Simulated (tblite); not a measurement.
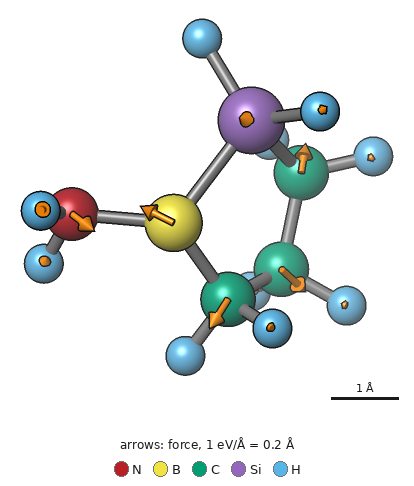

Starting geometry of C$_{3}$H$_{10}$BNSi with the computed forces as orange arrows. The picture is a ball-and-stick view, seen from a free direction.

These are results of GFN2-xTB geometry optimisation, gas phase in tblite, not measurements. 

Q: What follows when this structure is relaxed?

A: It isn't relaxed: the largest force vector, on a C atom, is 3.49 eV/Å. The final displacements have little in common with the starting forces (cosine between the two patterns 0.17). Over 116 geometry steps the energy falls by 1.579 eV. The largest moves after the best rigid fit, 1.36 Å, are those of H atoms. By element the largest moves are H 1.36 Å, N 0.70 Å, C 0.47 Å, Si 0.40 Å, B 0.29 Å. Near-neighbour distances that change, for instance: B–N 1.537 → 1.380 Å, C–C 1.468 → 1.536 Å, C–Si 1.868 → 1.916 Å, H–N 1.050 → 1.007 Å. Among the angles between lasting bonds that change: B–N–H 111.2° → 124.4°, N–B–Si 120.5° → 131.8°, B–N–H 113.2° → 123.4°. Among other motions, torsion angles change about C–C by about 55°, C–Si by about 50°, C–C by about 25°. The run took 0.71 s on 1 thread of Arm Neoverse V1, with other jobs on the host.
